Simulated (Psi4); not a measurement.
# PH3S (SMILES [PH3]=S) at B3LYP/6-31G(d) (Cartesian functions)

Aim: the vertical singlet–triplet gap of PH3S at B3LYP/6-31G* (Cartesian functions), from 2 runs. 

The calculation is run with Psi4 1.11.

3 further runs of the same task are left out: 3 that didn't finish.

### 1 Starting point

PH3S: 5 atoms, total charge 0, spin state singlet. As SMILES, `[PH3]=S`. The coordinates come from a GFN2-xTB relaxation.

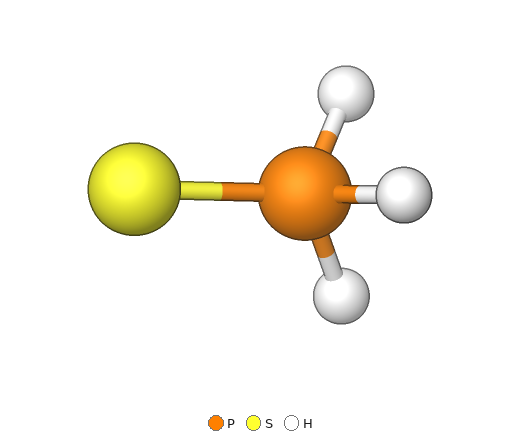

Viewed from a chosen angle; phosphorus orange, sulfur yellow, hydrogen white.

### 2 Energy and gradient at B3LYP/6-31G(d) (Cartesian functions)

File job.py:

```python
import psi4

psi4.set_memory('1600 MB')
psi4.set_num_threads(1)
psi4.set_output_file('output.dat', False)

geom = psi4.geometry("""
0 1
P      0.007920    -0.006600     0.007660
S      1.261690    -0.941140     1.111260
H     -1.166840     0.461930     0.594540
H     -0.532470    -0.676580    -1.089190
H      0.429710     1.162380    -0.624270
symmetry c1
""")

options = {'basis': '6-31G*', 'reference': 'rks', 'puream': False, 'e_convergence': 1e-09, 'd_convergence': 1e-08, 'scf_type': 'pk', 'dft_radial_points': 99, 'dft_spherical_points': 590}
psi4.set_options(options)

e_tot, wfn = psi4.gradient("b3lyp", return_wfn=True)
print('gradient / Eh bohr^-1')
print(e_tot.np.round(6))
print(f'energy = {wfn.energy():.10f} Eh')
for k, v in sorted(psi4.core.scalar_variables().items()):
    print(f'{k:45s} {v:18.10f}')
```

Command:

```console
$ python job.py
```

output.dat:

```text
[...]
  Running in c1 symmetry.
[...]
  Nuclear repulsion =   93.089271308523081
[...]
  Multiplicity = 1
[...]
  Nalpha       = 17
  Nbeta        = 17
[...]
    Number of basis functions: 44
[...]
   @RKS iter   1:  -741.24618321743776    5.68307e-02   7.74740e-03 ADIIS/DIIS
[...]
   @RKS iter  10:  -741.33076472934795   -1.70530e-12   8.63264e-10 DIIS
[...]
    Orbital Energies [Eh]
    ---------------------
    Doubly Occupied:
       1A    -88.837194     2A    -77.165707     3A     -7.903114
       4A     -6.637309     5A     -5.869223     6A     -5.860044
       7A     -5.860043     8A     -4.798621     9A     -4.798620
      10A     -4.798048    11A     -0.774742    12A     -0.627057
      13A     -0.452976    14A     -0.452717    15A     -0.378850
      16A     -0.243080    17A     -0.243052
[...]
  @RKS Final Energy:  -741.33076472934795
   => Energetics <=
    Nuclear Repulsion Energy =             93.0892713085230810
    One-Electron Energy =               -1208.7146837363611667
    Two-Electron Energy =                 414.6674239744260149
    DFT Exchange-Correlation Energy =     -40.3727762759359976
    Empirical Dispersion Energy =           0.0000000000000000
    VV10 Nonlocal Energy =                  0.0000000000000000
    Total Energy =                       -741.3307647293479477
[...]
 Multipole Moments:
 ------------------------------------------------------------------------------------
     Multipole            Electronic (a.u.)      Nuclear  (a.u.)        Total (a.u.)
 ------------------------------------------------------------------------------------
 L = 1.  Multiply by 2.5417464519 to convert [e a0] to [Debye]
 Dipole X            :          1.3098392           -2.3073834           -0.9975442
 Dipole Y            :         -0.9799605            1.7230471            0.7430866
 Dipole Z            :          1.1564565           -2.0341520           -0.8776955
 Magnitude           :                                                    1.5223736
[...]
  -Total Gradient:
     Atom            X                  Y                   Z
    ------   -----------------  -----------------  -----------------
       1        0.006198813871    -0.004796338457     0.005636773612
       2       -0.016903572685     0.012651767258    -0.014942273158
       3        0.009507765433    -0.003711173678    -0.004581800908
       4        0.004507326972     0.005312723338     0.008764815503
       5       -0.003310368321    -0.009457403301     0.005122837085
[...]
```

On the terminal:

```text
gradient / Eh bohr^-1
[[ 0.006199 -0.004796  0.005637]
 [-0.016904  0.012652 -0.014942]
 [ 0.009508 -0.003711 -0.004582]
 [ 0.004507  0.005313  0.008765]
 [-0.00331  -0.009457  0.005123]]
energy = -741.3307647293 Eh
CURRENT ENERGY                                   -741.3307647293
CURRENT REFERENCE ENERGY                         -741.3307647293
DD SOLVATION ENERGY                                 0.0000000000
DFT FUNCTIONAL TOTAL ENERGY                      -741.3307647293
DFT TOTAL ENERGY                                 -741.3307647293
DFT VV10 ENERGY                                     0.0000000000
DFT XC ENERGY                                     -40.3727762759
GRID ELECTRONS ALPHA                               17.0000000115
GRID ELECTRONS BETA                                17.0000000115
GRID ELECTRONS TOTAL                               34.0000000229
NUCLEAR REPULSION ENERGY                           93.0892713085
ONE-ELECTRON ENERGY                             -1208.7146837364
PCM POLARIZATION ENERGY                             0.0000000000
PE ENERGY                                           0.0000000000
SCF ITERATION ENERGY                             -741.3307647293
SCF ITERATIONS                                     10.0000000000
SCF TOTAL ENERGY                                 -741.3307647293
TWO-ELECTRON ENERGY                               414.6674239744
XC GRID RADIAL POINTS                              99.0000000000
XC GRID SPHERICAL POINTS                          590.0000000000
XC GRID TOTAL POINTS                           276293.0000000000
```

Wall time 12 s (1 thread of AMD EPYC 7R43 (Zen 3), shared host); peak memory 0.54 GiB.

### 3 The triplet

File job.dat:

```
memory 1600 mb

molecule {
  0 3
  P      0.01496663    -0.01247219     0.01447530
  S      2.38424855    -1.77849684     2.09997705
  H     -2.20500803     0.87292119     1.12351777
  H     -1.00622247    -1.27855090    -2.05827080
  H      0.81203421     2.19657985    -1.17969933
  units bohr
  symmetry c1
  no_reorient
  no_com
}

set basis 6-31G*
set reference uks
set puream false
set e_convergence 1e-09
set d_convergence 1e-08
set scf_type pk
set dft_radial_points 99
set dft_spherical_points 590
set maxiter 200

e, wfn = gradient("b3lyp", return_wfn=True)
oeprop(wfn, "MAYER_INDICES", "MULLIKEN_CHARGES", "LOWDIN_CHARGES", title="B3LYP")
```

Command:

```console
$ psi4 job.dat job.out -n 1
```

job.out:

```text
[...]
  Running in c1 symmetry.
[...]
  Nuclear repulsion =   93.089271445823272
[...]
  Multiplicity = 3
[...]
  Nalpha       = 18
  Nbeta        = 16
[...]
    Number of basis functions: 44
[...]
   @UKS iter   1:  -741.08842114016227    2.14593e-01   6.41226e-03 ADIIS/DIIS
[...]
   @UKS iter  37:  -741.14492723938679   -6.82121e-13   2.77056e-09 DIIS
[...]
   @S^2 Observed:                2.002768779E+00
[...]
  @UKS Final Energy:  -741.14492723938679
   => Energetics <=
    Nuclear Repulsion Energy =             93.0892714458232717
    One-Electron Energy =               -1208.2748671077636118
    Two-Electron Energy =                 414.4182467107879120
    DFT Exchange-Correlation Energy =     -40.3775782882343464
    Empirical Dispersion Energy =           0.0000000000000000
    VV10 Nonlocal Energy =                  0.0000000000000000
    Total Energy =                       -741.1449272393867886
[...]
 Multipole Moments:
 ------------------------------------------------------------------------------------
     Multipole            Electronic (a.u.)      Nuclear  (a.u.)        Total (a.u.)
 ------------------------------------------------------------------------------------
 L = 1.  Multiply by 2.5417464519 to convert [e a0] to [Debye]
 Dipole X            :        -36.3067113           35.9732800           -0.3334314
 Dipole Y            :         27.1450290          -26.8520822            0.2929468
 Dipole Z            :        -32.0306512           31.7023099           -0.3283413
 Magnitude           :                                                    0.5520891
[...]
  -Total Gradient:
     Atom            X                  Y                   Z
    ------   -----------------  -----------------  -----------------
       1        0.102281852758    -0.067934964069     0.083579720757
       2       -0.124657139929     0.090412709027    -0.107687914954
       3        0.013255223582    -0.008416454441     0.001332118384
       4        0.008621105476    -0.000210727684     0.013085826681
       5        0.000499559281    -0.013851331525     0.009691108568
[...]
  Mulliken Charges: (a.u.)
   Center  Symbol    Alpha    Beta     Spin     Total
       1     P     8.01040  7.27023  0.74018 -0.28063
       2     S     8.56488  7.40594  1.15894  0.02917
       3     H     0.46589  0.45833  0.00756  0.07578
       4     H     0.46756  0.45466  0.01290  0.07778
       5     H     0.49126  0.41085  0.08042  0.09789
   Total alpha = 18.00000, Total beta = 16.00000, Total charge =  0.00000
  Lowdin Charges: (a.u.)
   Center  Symbol    Alpha    Beta     Spin     Total
       1     P     7.80897  7.22601  0.58296 -0.03499
[...]
```

It took 45 s on 1 thread of AMD EPYC 7R43 (Zen 3), shared host; peak memory 0.54 GiB.

### 4 Results

At B3LYP/6-31G* (Cartesian functions):

```
                                        quantity          value
                           singlet: total energy  -741.33076 Eh
                          singlet: dipole moment         3.87 D
                            singlet: HOMO energy       -6.61 eV
                            singlet: LUMO energy        0.04 eV
                          singlet: HOMO–LUMO gap        6.66 eV
               singlet: largest force on an atom     1.330 eV/Å
                           triplet: total energy  -741.14493 Eh
                          triplet: dipole moment         1.40 D
     triplet: HOMO energy (highest over α and β)       -1.84 eV
                                   triplet: ⟨S²⟩          2.003
               triplet: largest force on an atom     9.663 eV/Å
vertical energy of the triplet above the singlet       5.057 eV
```

At this shape the triplet lies 5.06 eV (488 kJ/mol) above the singlet. The largest force (singlet) is 1.33 eV/Å: the shape isn't a stationary point for this species at this level.
